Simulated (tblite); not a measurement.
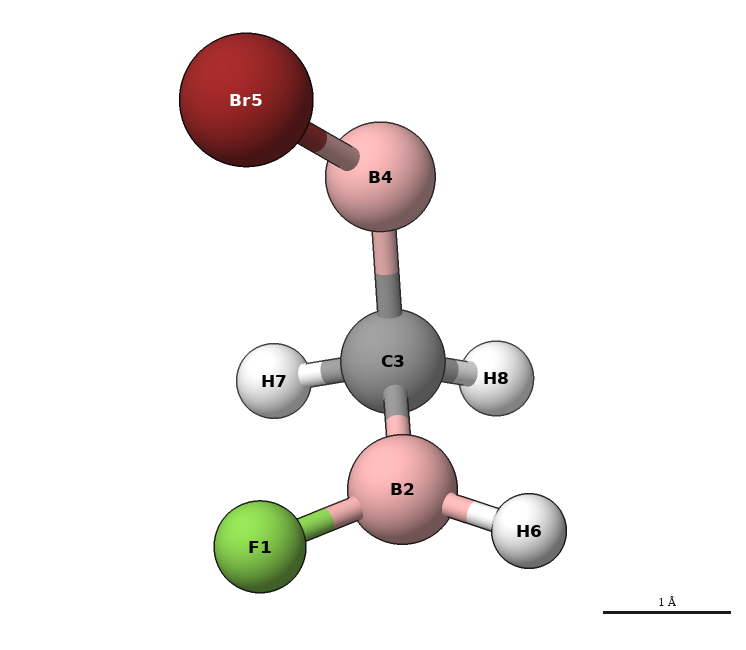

Numbered structure. Charge 0, doublet. The geometry was computed by an optimisation with GFN2-xTB. A GFN2-xTB frequency run at this geometry shows a minimum.

Give the bond lengths.

```
  bond  length (Å)   order
 F1–B2       1.320  single
 B2–C3       1.578  single
 B2–H6       1.175  single
 C3–B4       1.569  single
 C3–H7       1.096  single
 C3–H8       1.090  single
B4–Br5       1.849  single
```

Timing: the GFN2-xTB harmonic vibrations run behind this (8 atoms in its input) took 0.15 s on one thread of Arm Neoverse V1, with a peak memory of 0.17 GiB. The host was shared, so the time is rough.
